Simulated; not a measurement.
**C4H3F7 (SMILES FCC(F)(F)C(F)(F)C(F)F): density, localisation and related maps**

```
atom    x (Å)    y (Å)    z (Å)
   F  -2.4077   1.5540  -0.4129
   C  -1.4354   0.6366  -0.6976
   C  -0.7229   0.2775   0.5926
   F  -1.6160  -0.2062   1.4739
   F  -0.1627   1.3825   1.1437
   C   0.4018  -0.7757   0.4388
   F  -0.0509  -1.7858  -0.3274
   F   0.6960  -1.2619   1.6551
   C   1.7119  -0.2309  -0.1496
   F   1.4802   0.2771  -1.3798
   F   2.5791  -1.2461  -0.2701
   H  -0.7320   1.0660  -1.4117
   H  -1.8941  -0.2620  -1.1149
   H   2.1398   0.5455   0.4889
```

Geometry: PBE0-D4/def2-TZVP.

Method: RKS PBE0-D4/def2-TZVPP.

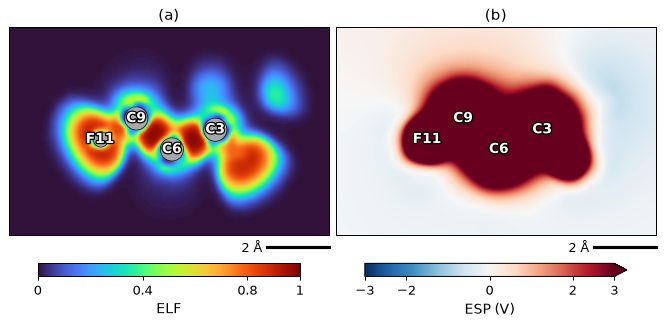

Figure 1. (a) electron localisation function; (b) electrostatic potential on the plane of atoms C3, C6 and C9. Grey discs cover the atomic cores in the ELF map.

Interpret the plot.

The plane passes through C and F nuclei.
C–F (1.34 Å): the ELF peaks at about 0.80 between the atoms: a shared but strongly polarised pair.
C–C (1.54 Å): the ELF peaks at about 1 between the atoms (a shared electron pair).
The ELF also peaks beside F4 and F11, away from the bonds: lone-pair regions.
In this plane, outside the dense part of the molecule, the potential is most negative (−0.8 V) near F1, which lies off the plane.

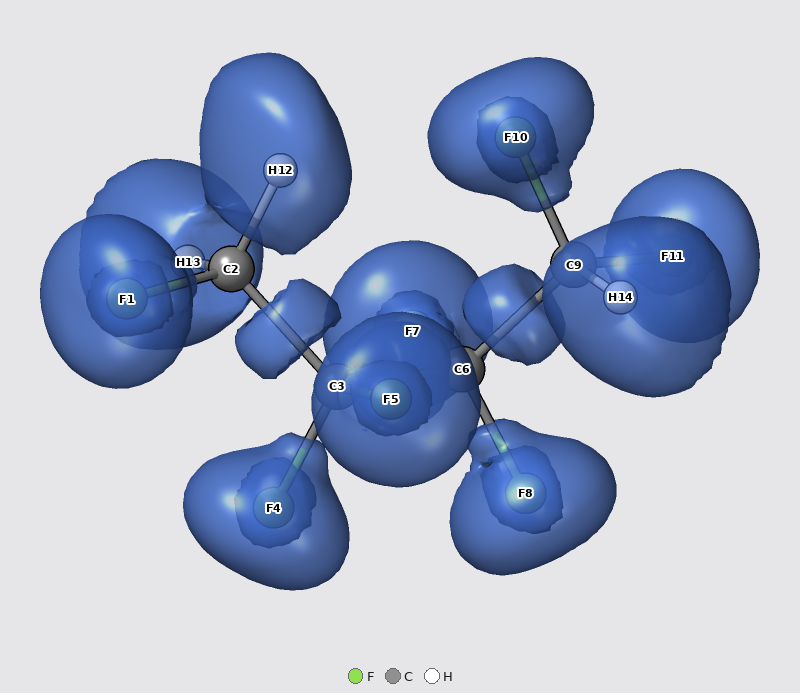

Figure 2. Isosurface of the ELF at 0.75 (blue), seen at a tilt. Only the valence region is drawn (cores and ρ < 0.01 e/Å³ removed).

Describe the localisation domains.

At this value the surface marks out three regions between bonded C–C atoms (shared pairs), one region around a hydrogen nucleus, seven regions on F in which the atom's valence shell and bonds are merged and one joined region spread over several atoms (C, H), in which their bonds and any lone pairs are merged. Profiles from the grid: C–C (1.52 Å): the ELF peaks at about 1 between the atoms, as expected for localised, covalent bonding.

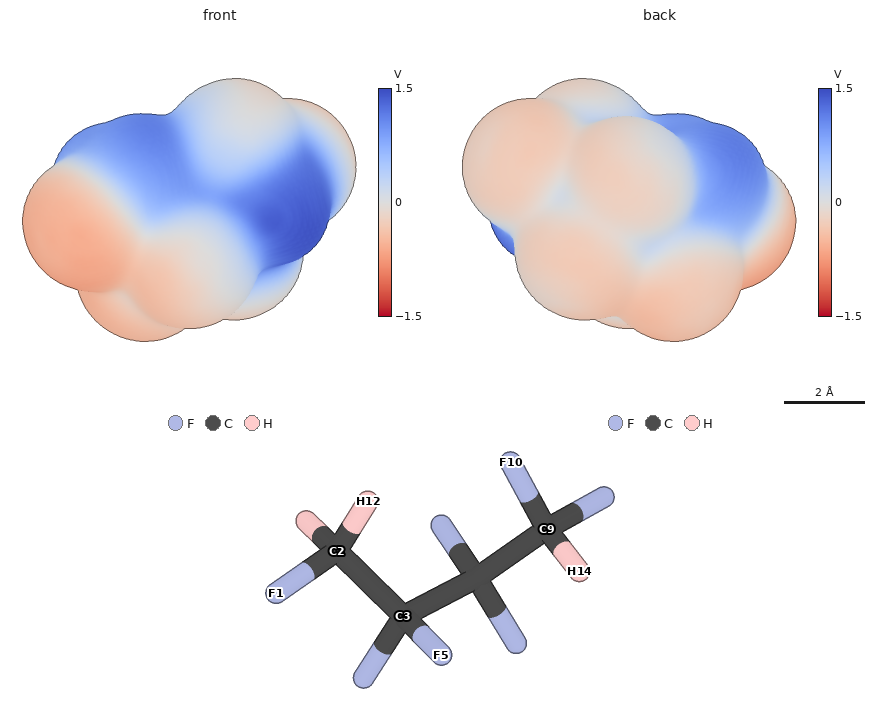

Figure 3. The electrostatic potential painted on the density surface at 0.001 e/bohr³, seen from the front and from behind; the colour scale runs from red (negative) to blue (positive). The bare structure is drawn below in the same view.

Where is the surface potential most negative and most positive?

The most negative region (about −0.6 V) lies over F1, the most positive (about +1.4 V) over H14.

Run time: the PBE0-D4/def2-TZVPP single point behind this (14 atoms in its input) took 2.3 s of wall time on one NVIDIA H100 GPU, with 4 threads of AMD EPYC 7R13. The command was `dft run in.yaml --threads 4 --pin off --events-out ev --progress --plain --max-ram 66560MiB --backend cuda --devices 0, --max-vram 37GiB`. The host and GPU were shared, and the program was a development build.
